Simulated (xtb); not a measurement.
# C5H8Se (SMILES C=C(C=[Se])CC) at GFN-FF

Aim: the energy change on altering one bond length of C5H8Se at GFN-FF, from 2 runs. 

Program for the calculation: xtb 6.7.1.

7 further runs of the same task are left out: 7 set aside as unsound or not needed.

## 1. The system as given

C5H8Se: 14 atoms, total charge 0, spin state singlet. As SMILES, `C=C(C=[Se])CC`. The shape comes from GFN2-xTB, which is rough for such elements, and wasn't checked as a minimum. This is one conformer, not always the lowest.

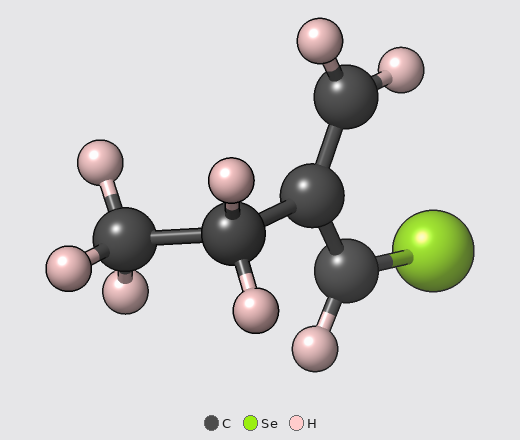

The structure, seen from a chosen angle (carbon dark grey, selenium green, hydrogen pink).

## 2. Energy and gradient at GFN-FF

File .CHRG:

```
0
```

File .UHF:

```
0
```

File start.xyz:

```xyz
14
C5H8Se
C     -1.36687000     0.68482000     1.05196000
C     -0.63830000     0.34778000    -0.02175000
C     -1.21950000    -0.25936000    -1.18506000
Se    -2.91253000    -0.70509000    -1.43824000
C      0.85367000     0.55409000    -0.05982000
C      1.58394000    -0.76446000     0.19918000
H     -2.42997000     0.51310000     1.07783000
H     -0.92295000     1.13977000     1.92015000
H     -0.52957000    -0.46187000    -2.00021000
H      1.14570000     0.94492000    -1.03756000
H      1.14279000     1.28373000     0.69836000
H      1.33278000    -1.14680000     1.18651000
H      1.30095000    -1.51301000    -0.53826000
H      2.65987000    -0.61761000     0.14691000
```

Run with:

```console
$ xtb start.xyz --gfnff --grad > run.log 2> xtb.err
```

Log, cut to the lines that bear on the results:

```text
* xtb version 6.7.1
[...]
         ::                     SUMMARY                     ::
         :::::::::::::::::::::::::::::::::::::::::::::::::::::
         :: total energy              -2.133260731390 Eh    ::
         :: gradient norm              0.100459798968 Eh/a0 ::
         ::.................................................::
         :: bond energy               -2.249019610749 Eh    ::
         :: angle energy               0.001868939342 Eh    ::
         :: torsion energy             0.000969980323 Eh    ::
         :: repulsion energy           0.128470301865 Eh    ::
         :: electrostat energy        -0.006510914103 Eh    ::
         :: dispersion energy         -0.008175975321 Eh    ::
         :: HB energy                 -0.000002684778 Eh    ::
         :: XB energy                  0.000000000000 Eh    ::
         :: bonded atm energy         -0.000860767968 Eh    ::
         :: external energy            0.000000000000 Eh    ::
         :: add. restraining           0.000000000000 Eh    ::
         :: total charge              -0.000000000000 e     ::
[...]
molecular dipole:
                 x           y           z       tot (Debye)
 q only:        0.623       0.122       0.292       1.776
           -------------------------------------------------
          | TOTAL ENERGY               -2.133260731390 Eh   |
          | GRADIENT NORM               0.100459798968 Eh/α |
           -------------------------------------------------
########################################################################
[WARNING] Runtime exception occurred
-1- gfnff_setup: Could not read topology file.
########################################################################
[...]
```

Standard error:

```text
normal termination of xtb
```

Run time: 0.039 s. Hardware: 1 thread of AMD EPYC 7R13 (Zen 3), shared host.

## 3. The distorted shape at the same level

File start.xyz:

```xyz
14

C     -1.32919     0.74218     0.90384
C     -0.60062     0.40514    -0.16987
C     -1.18182    -0.20200    -1.33318
Se    -2.87485    -0.64773    -1.58636
C      0.89135     0.61145    -0.20794
C      1.62162    -0.70710     0.05106
H     -2.39229     0.57046     0.92971
H     -0.88527     1.19713     1.77203
H     -0.49189    -0.40451    -2.14833
H      1.18338     1.00228    -1.18568
H      1.18047     1.34109     0.55024
H      1.33278    -1.14680     1.18651
H      1.33863    -1.45565    -0.68638
H      2.69755    -0.56025    -0.00121
```

Run with:

```console
$ xtb start.xyz --grad --gfnff > xtb.out 2> xtb.err
```

Log, cut to the lines that bear on the results:

```text
* xtb version 6.7.1
[...]
         ::                     SUMMARY                     ::
         :::::::::::::::::::::::::::::::::::::::::::::::::::::
         :: total energy              -2.120450409655 Eh    ::
         :: gradient norm              0.150818030290 Eh/a0 ::
         ::.................................................::
         :: bond energy               -2.230129129670 Eh    ::
         :: angle energy               0.001865674973 Eh    ::
         :: torsion energy             0.000969570946 Eh    ::
         :: repulsion energy           0.122302940487 Eh    ::
         :: electrostat energy        -0.006422178847 Eh    ::
         :: dispersion energy         -0.008188504454 Eh    ::
         :: HB energy                 -0.000002684778 Eh    ::
         :: XB energy                  0.000000000000 Eh    ::
         :: bonded atm energy         -0.000846098314 Eh    ::
         :: external energy            0.000000000000 Eh    ::
         :: add. restraining           0.000000000000 Eh    ::
         :: total charge               0.000000000000 e     ::
[...]
molecular dipole:
                 x           y           z       tot (Debye)
 q only:        0.618       0.126       0.289       1.764
           -------------------------------------------------
          | TOTAL ENERGY               -2.120450409655 Eh   |
          | GRADIENT NORM               0.150818030290 Eh/α |
           -------------------------------------------------
########################################################################
[WARNING] Runtime exception occurred
-1- gfnff_setup: Could not read topology file.
########################################################################
[...]
```

Standard error:

```text
normal termination of xtb
```

Wall time 0.039 s (1 thread of AMD EPYC 7R13 (Zen 3), shared host).

## 4. Outcome

Level: GFN-FF.

| quantity | value |
| --- | --- |
| first shape: steric energy (arbitrary zero) | -2.13326 Eh |
| first shape: dipole moment (from atomic charges) | 1.78 D |
| first shape: dispersion energy | -21.47 kJ/mol |
| first shape: largest force on an atom | 3.472 eV/Å |
| distorted shape: steric energy (arbitrary zero) | -2.12045 Eh |
| distorted shape: dipole moment (from atomic charges) | 1.76 D |
| distorted shape: dispersion energy | -21.50 kJ/mol |
| distorted shape: largest force on an atom | 4.222 eV/Å |
| energy change with the C6–H12 bond stretched from 1.088 to 1.251 Å | 0.349 eV |

**Reading.** With the C6–H12 bond stretched from 1.088 to 1.251 Å the energy rises by 0.35 eV (8.0 kcal/mol). The first shape isn't relaxed at this level, so the change isn't measured from a minimum. The largest force (first shape) is 3.47 eV/Å: the shape isn't a stationary point for this species at this level.
